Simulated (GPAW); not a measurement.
## Calculation of the molecule and its ions, with input and output: BClF

System: BClF, multiplicity 2.
Method: r2SCAN/plane waves, UKS, scalar-relativistic datasets (GPAW 26.7.0).

The run did not end well. The geometry comes from this level: GFN2-xTB.

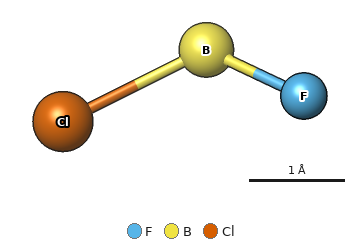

*The structure (ball-and-stick view, seen at an oblique angle).*

Bond lengths as drawn: B–Cl 1.70 Å and B–F 1.32 Å.

Input file (run.py)
```python
from ase.io import read
from gpaw import GPAW, PW

# Atomic positions
atoms = read('run.xyz')
atoms.center(vacuum=4.5)

energies = {}
for name, charge, unpaired in [('neutral', 0, 1), ('oxidised', 1, 0)]:
    atoms.set_initial_magnetic_moments([unpaired / len(atoms)] * len(atoms))
    dft = GPAW(mode=PW(500),
               xc='MGGA_X_R2SCAN+MGGA_C_R2SCAN',
               charge=charge,
               occupations={'name': 'fermi-dirac', 'width': 0.01, 'fixmagmom': unpaired > 0},
               mixer={'name': 'pulay', 'beta': 0.1, 'nmaxold': 5, 'weight': 1.0},
               maxiter=100,
               symmetry='off',
               txt='-')
    atoms.calc = dft
    energies[name] = atoms.get_potential_energy()
    print(f'{name:10} {energies[name]:12.5f} eV')

ip = energies['oxidised'] - energies['neutral']
print(f'Vertical IP = {ip:.3f} eV')
```

File run.xyz
```
3

F      0.525930     1.064250     0.395700
B     -0.391190     0.306940    -0.178100
Cl    -0.134740    -1.371190    -0.217610
```

Machine: 1 thread of Intel Xeon (Granite Rapids), 64 GiB of memory available, shared host.

Launch command:
```bash
python run.py
```

What the program printed
```
__  _  _
 | _ |_)|_||  |
 |__||  | ||/\| - 26.7.0

units:  Angstrom and eV
cores:  1
OpenMP: False

Versions:
  Python: 3.12.14
  ASE:    3.29.0
  Numpy:  2.5.5
  Scipy:  1.18.1
  Libxc:  7.0.0

        _gpaw.cpython-312-x86_64-linux-gnu.so

Input parameters:
  mode=PW(ecut=500.0),
  charge=0.0,
  maxiter=100,
  mixer=Pulay(name='pulay', nmaxold=5, beta=0.1, weight=1.0, sigma=0.015, g_ss=None),
  occupations=Occupations(name='fermi-dirac', width=0.01, fixmagmom=True),
  symmetry=Symmetry(point_group=False, time_reversal=False),
  xc=XC(name='MGGA_X_R2SCAN+MGGA_C_R2SCAN')

Diagonalizing LCAO Hamiltonian
Converting LCAO to pw mode
        .-----------------------.
       /|                       |
      / |                       |
     /  |                       |
    /   |                       |
   /    |                       |
  /     |                       |
 *      |                       |
 |      |         F             |
 |      |                       |
 |      |       B               |
 |      |      Cl               |
 |      .-----------------------.
 |     /                       /
 |    /                       /
 |   /                       /
 |  /                       /
 | /                       /
 |/                       /
 *-----------------------*

Atoms  # Å, Bohr magnetons
|   | symbol |        x |        y |        z |    initial magnetic moments |
|---|--------|----------|----------|----------|-----------------------------|
| 0 |      F | 5.417120 | 6.935440 | 5.113310 | ( 0.0000,  0.0000,  0.3333) |
| 1 |      B | 4.500000 | 6.178130 | 4.539510 | ( 0.0000,  0.0000,  0.3333) |
| 2 |     Cl | 4.756450 | 4.500000 | 4.500000 | ( 0.0000,  0.0000,  0.3333) |

Unit cell  # Å
| periodic |        x |         y |        z |   lengths |    angles |
|----------|----------|-----------|----------|-----------|-----------|
|       no | 9.917120 |  0.000000 | 0.000000 |  9.917120 | 90.000000 |
|       no | 0.000000 | 11.435440 | 0.000000 | 11.435440 | 90.000000 |
|       no | 0.000000 |  0.000000 | 9.613310 |  9.613310 | 90.000000 |

Number of symmetries: 1
Symmetry operations  # r_c * U_cc + t_c -> r_c
|   | kind |            matrix            |
|---|------|------------------------------|
| 0 |  E   |  1, 0, 0,  0, 1, 0,  0, 0, 1 |

BZ-sampling:
  Number of BZ points: 1
  Number of IBZ points: 1

  Monkhorst-Pack size: [1, 1, 1]
  Monkhorst-Pack shift: [0, 0, 0]

K-points  # in reciprocal-cell coordinates
|   |                                coordinates |     weight |
|---|--------------------------------------------|------------|
| 0 | (  0.00000000,   0.00000000,   0.00000000) | 1.00000000 |

Plane wave coefficients: 13866
Cutoff: 500.0 eV

Spin-components: 2 (collinear spins)
Bands:           12
Projectors:      15
Spin-degeneracy: 1
Datatype:        float64

  Storage: CPU
  Wave functions: 5_324_544 bytes (5_324_544 per core)
  Projectors: 5_990_112 bytes (5_990_112 per core)

Parallelization:
  kpt:    1
  domain: 1
  band:   1

Density:
  Valence electrons: 17.0
  Components: 2
  Grid points: [54 60 50]
  Charge: 0.0  # |e|

Potential:
  Grid points: [54 60 50]

species:
  F:
    name:    Fluorine
    Z:       9.0
    valence: 7
    core:    2
    charge:  0.0  # [|e|]
    file:    F.PBE.gz
    compensation charges:
      type: gauss
      rc: 0.20  # [Å]
      lmax: 2
    cutoffs:
      filter: 1.14  # [Å]
      core: 0.74  # [Å]
    projectors
    | kind |    occ | energy [eV] | rcut [Å] |
    |------|--------|-------------|----------|
    |   2s |  2.000 |     -29.898 |    0.635 |
    |   2p |  5.000 |     -11.110 |    0.635 |
    |    s |        |      -2.687 |    0.635 |
    |    p |        |      16.102 |    0.635 |
    |    d |        |       0.000 |    0.635 |

    Using partial waves for F as LCAO basis

  B:
    name:    Boron
    Z:       5.0
    valence: 3
    core:    2
    charge:  0.0  # [|e|]
    file:    B.PBE.gz
    compensation charges:
      type: gauss
      rc: 0.20  # [Å]
      lmax: 2
    cutoffs:
      filter: 1.14  # [Å]
      core: 1.38  # [Å]
    projectors
    | kind |    occ | energy [eV] | rcut [Å] |
    |------|--------|-------------|----------|
    |   2s |  2.000 |      -9.443 |    0.635 |
    |   2p |  1.000 |      -3.606 |    0.635 |
    |    s |        |      17.768 |    0.635 |
    |    p |        |      23.605 |    0.635 |
    |    d |        |       0.000 |    0.635 |

    Using partial waves for B as LCAO basis

  Cl:
    name:    Chlorine
    Z:       17.0
    valence: 7
    core:    10
    charge:  0.0  # [|e|]
    file:    Cl.PBE.gz
    compensation charges:
      type: gauss
      rc: 0.25  # [Å]
      lmax: 2
    cutoffs:
      filter: 1.40  # [Å]
      core: 1.49  # [Å]
    projectors
    | kind |    occ | energy [eV] | rcut [Å] |
    |------|--------|-------------|----------|
    |   3s |  2.000 |     -20.689 |    0.794 |
    |   3p |  5.000 |      -8.594 |    0.794 |
    |    s |        |       6.523 |    0.794 |
    |    p |        |      18.617 |    0.794 |
    |    d |        |       0.000 |    0.794 |

    Using partial waves for Cl as LCAO basis

Reference energy: -15938.519748  # eV

eigensolver:
  PPCG
  Converge bands: occupied
  niter=2

density mixing:
  Pulay-Mixer
  Linear mixing parameters: 0.1
  Old densities: 5
  No metric

occupation numbers:
  Fixed magnetic moment: 1.000
  Fermi-Dirac:
    width: 0.0100  # eV

poisson solver:
  ecut: 4000.0  # eV

xc functional:
  name: MGGA_X_R2SCAN+MGGA_C_R2SCAN with 2 nearest neighbor stencil

Initialization done in: 2.529 s

convergence criteria:
- Maximum [total energy] change in last 3 cyles: 0.0005 eV / valence electron
- Maximum integral of absolute [dens]ity change: 0.0001 electrons / valence electron
- Maximum integral of absolute [eigenst]ate change: 4e-08 eV^2 / valence electron
maximum number of iterations: 100

SCF iterations
|iter     |     time |      energy | eigst |  dens |  magmom |
|---------|----------|-------------|-------|-------|---------|
|iter:   1| 00:00:03 |  -24.333983 | +0.18 |       |  +0.9946|
|iter:   2| 00:00:05 |  -18.414064 | -1.32 | -0.83 |  +0.9951|
|iter:   3| 00:00:07 |  -18.786050 | -0.70 | -0.88 |  +0.9978|
|iter:   4| 00:00:09 |  -18.695497 | -2.16 | -1.18 |  +0.9976|
|iter:   5| 00:00:11 |  -18.943306 | -1.79 | -1.18 |  +1.0004|
|iter:   6| 00:00:13 |  -18.938344 | -3.34 | -1.89 |  +1.0003|
|iter:   7| 00:00:15 |  -18.936912c| -2.78 | -1.93 |  +1.0002|
|iter:   8| 00:00:17 |  -18.937154c| -3.95 | -2.34 |  +1.0002|
|iter:   9| 00:00:19 |  -18.937409c| -4.44 | -2.41 |  +1.0001|
|iter:  10| 00:00:21 |  -18.937573c| -4.25 | -2.65 |  +1.0000|
|iter:  11| 00:00:23 |  -18.937551c| -4.86 | -2.93 |  +1.0000|
|iter:  12| 00:00:25 |  -18.937548c| -5.48 | -3.10 |  +1.0000|
|iter:  13| 00:00:27 |  -18.937559c| -5.96 | -3.23 |  +1.0000|
|iter:  14| 00:00:29 |  -18.937564c| -6.69 | -3.34 |  +1.0000|
|iter:  15| 00:00:31 |  -18.937570c| -6.10 | -3.41 |  +1.0000|
|iter:  16| 00:00:33 |  -18.937571c| -6.76 | -3.72 |  +1.0000|
|iter:  17| 00:00:35 |  -18.937571c| -6.92 | -3.96 |  +1.0000|
|iter:  18| 00:00:37 |  -18.937571c| -7.05 | -4.10c|  +1.0000|
|iter:  19| 00:00:39 |  -18.937571c| -7.13 | -4.26c|  +1.0000|
|iter:  20| 00:00:41 |  -18.937571c| -7.22 | -4.37c|  +1.0000|
|iter:  21| 00:00:43 |  -18.937571c| -7.21 | -4.43c|  +1.0000|
|iter:  22| 00:00:45 |  -18.937571c| -7.14 | -4.49c|  +1.0000|
|iter:  23| 00:00:48 |  -18.937571c| -7.20 | -4.57c|  +1.0000|
|iter:  24| 00:00:50 |  -18.937571c| -7.30 | -4.68c|  +1.0000|
|iter:  25| 00:00:52 |  -18.937571c| -7.24 | -4.80c|  +1.0000|
|iter:  26| 00:00:54 |  -18.937571c| -7.18 | -5.06c|  +1.0000|
|iter:  27| 00:00:56 |  -18.937571c| -7.20 | -5.08c|  +1.0000|
|iter:  28| 00:00:58 |  -18.937571c| -7.16 | -5.26c|  +1.0000|
|iter:  29| 00:01:00 |  -18.937571c| -7.16 | -5.29c|  +1.0000|
|iter:  30| 00:01:02 |  -18.937571c| -7.19 | -5.41c|  +1.0000|
|iter:  31| 00:01:04 |  -18.937571c| -7.14 | -5.49c|  +1.0000|
|iter:  32| 00:01:06 |  -18.937571c| -7.11 | -5.64c|  +1.0000|
|iter:  33| 00:01:08 |  -18.937571c| -7.07 | -5.55c|  +1.0000|
|iter:  34| 00:01:10 |  -18.937571c| -7.09 | -5.64c|  +1.0000|
|iter:  35| 00:01:12 |  -18.937571c| -7.10 | -5.57c|  +1.0000|
|iter:  36| 00:01:14 |  -18.937571c| -7.11 | -5.65c|  +1.0000|
|iter:  37| 00:01:16 |  -18.937571c| -7.09 | -5.58c|  +1.0000|
|iter:  38| 00:01:18 |  -18.937571c| -7.12 | -5.66c|  +1.0000|
|iter:  39| 00:01:20 |  -18.937571c| -7.13 | -5.60c|  +1.0000|
|iter:  40| 00:01:22 |  -18.937571c| -7.12 | -5.67c|  +1.0000|
|iter:  41| 00:01:24 |  -18.937571c| -7.13 | -5.62c|  +1.0000|
|iter:  42| 00:01:27 |  -18.937571c| -7.13 | -5.67c|  +1.0000|
|iter:  43| 00:01:29 |  -18.937571c| -7.12 | -5.63c|  +1.0000|
|iter:  44| 00:01:31 |  -18.937571c| -7.08 | -5.69c|  +1.0000|
|iter:  45| 00:01:33 |  -18.937571c| -7.12 | -5.62c|  +1.0000|
|iter:  46| 00:01:35 |  -18.937571c| -7.15 | -5.70c|  +1.0000|
|iter:  47| 00:01:37 |  -18.937571c| -7.09 | -5.65c|  +1.0000|
|iter:  48| 00:01:40 |  -18.937571c| -7.13 | -5.70c|  +1.0000|
|iter:  49| 00:01:42 |  -18.937571c| -7.11 | -5.67c|  +1.0000|
|iter:  50| 00:01:44 |  -18.937571c| -7.09 | -5.72c|  +1.0000|
|iter:  51| 00:01:46 |  -18.937571c| -7.13 | -5.65c|  +1.0000|
|iter:  52| 00:01:48 |  -18.937571c| -7.13 | -5.74c|  +1.0000|
|iter:  53| 00:01:50 |  -18.937571c| -7.12 | -5.67c|  +1.0000|
|iter:  54| 00:01:52 |  -18.937571c| -7.13 | -5.71c|  +1.0000|
|iter:  55| 00:01:54 |  -18.937571c| -7.12 | -5.68c|  +1.0000|
|iter:  56| 00:01:56 |  -18.937571c| -7.06 | -5.74c|  +1.0000|
|iter:  57| 00:01:58 |  -18.937571c| -7.10 | -5.64c|  +1.0000|
|iter:  58| 00:02:00 |  -18.937571c| -7.12 | -5.74c|  +1.0000|
|iter:  59| 00:02:02 |  -18.937571c| -7.08 | -5.67c|  +1.0000|
|iter:  60| 00:02:04 |  -18.937571c| -7.12 | -5.71c|  +1.0000|
|iter:  61| 00:02:06 |  -18.937571c| -7.06 | -5.66c|  +1.0000|
|iter:  62| 00:02:08 |  -18.937571c| -7.08 | -5.72c|  +1.0000|
|iter:  63| 00:02:10 |  -18.937571c| -7.16 | -5.67c|  +1.0000|
|iter:  64| 00:02:12 |  -18.937571c| -7.10 | -5.72c|  +1.0000|
|iter:  65| 00:02:14 |  -18.937571c| -7.09 | -5.65c|  +1.0000|
|iter:  66| 00:02:16 |  -18.937571c| -7.14 | -5.72c|  +1.0000|
|iter:  67| 00:02:18 |  -18.937571c| -7.12 | -5.67c|  +1.0000|
|iter:  68| 00:02:21 |  -18.937571c| -7.08 | -5.72c|  +1.0000|
|iter:  69| 00:02:23 |  -18.937571c| -7.12 | -5.66c|  +1.0000|
|iter:  70| 00:02:25 |  -18.937571c| -7.11 | -5.72c|  +1.0000|
|iter:  71| 00:02:27 |  -18.937571c| -7.08 | -5.66c|  +1.0000|
|iter:  72| 00:02:29 |  -18.937571c| -7.14 | -5.70c|  +1.0000|
|iter:  73| 00:02:31 |  -18.937571c| -7.13 | -5.66c|  +1.0000|
|iter:  74| 00:02:33 |  -18.937571c| -7.09 | -5.70c|  +1.0000|
|iter:  75| 00:02:35 |  -18.937571c| -7.10 | -5.65c|  +1.0000|
|iter:  76| 00:02:37 |  -18.937571c| -7.09 | -5.70c|  +1.0000|
|iter:  77| 00:02:39 |  -18.937571c| -7.07 | -5.65c|  +1.0000|
|iter:  78| 00:02:41 |  -18.937571c| -7.12 | -5.69c|  +1.0000|
|iter:  79| 00:02:43 |  -18.937571c| -7.11 | -5.65c|  +1.0000|
|iter:  80| 00:02:45 |  -18.937571c| -7.12 | -5.69c|  +1.0000|
|iter:  81| 00:02:47 |  -18.937571c| -7.14 | -5.65c|  +1.0000|
|iter:  82| 00:02:49 |  -18.937571c| -7.07 | -5.68c|  +1.0000|
|iter:  83| 00:02:51 |  -18.937571c| -7.07 | -5.62c|  +1.0000|
|iter:  84| 00:02:53 |  -18.937571c| -7.11 | -5.69c|  +1.0000|
|iter:  85| 00:02:55 |  -18.937571c| -7.07 | -5.66c|  +1.0000|
|iter:  86| 00:02:57 |  -18.937571c| -7.08 | -5.68c|  +1.0000|
|iter:  87| 00:03:00 |  -18.937571c| -7.13 | -5.66c|  +1.0000|
|iter:  88| 00:03:02 |  -18.937571c| -7.09 | -5.71c|  +1.0000|
|iter:  89| 00:03:04 |  -18.937571c| -7.09 | -5.66c|  +1.0000|
|iter:  90| 00:03:06 |  -18.937571c| -7.12 | -5.69c|  +1.0000|
|iter:  91| 00:03:08 |  -18.937571c| -7.07 | -5.67c|  +1.0000|
|iter:  92| 00:03:10 |  -18.937571c| -7.04 | -5.69c|  +1.0000|
|iter:  93| 00:03:12 |  -18.937571c| -7.08 | -5.65c|  +1.0000|
|iter:  94| 00:03:14 |  -18.937571c| -7.09 | -5.70c|  +1.0000|
|iter:  95| 00:03:16 |  -18.937571c| -7.11 | -5.66c|  +1.0000|
|iter:  96| 00:03:18 |  -18.937571c| -7.15 | -5.71c|  +1.0000|
|iter:  97| 00:03:20 |  -18.937571c| -7.07 | -5.66c|  +1.0000|
|iter:  98| 00:03:22 |  -18.937571c| -7.05 | -5.68c|  +1.0000|
|iter:  99| 00:03:24 |  -18.937571c| -7.12 | -5.64c|  +1.0000|
|iter: 100| 00:03:26 |  -18.937571c| -7.11 | -5.71c|  +1.0000|
gpaw.KohnShamConvergenceError
```

What the run reported

| quantity | value |
| --- | --- |
| outcome | not converged |
| wall time | 3.4 min |
| peak memory | 0.66 GiB |

What went wrong

The run did not converge. Its last values are not results.
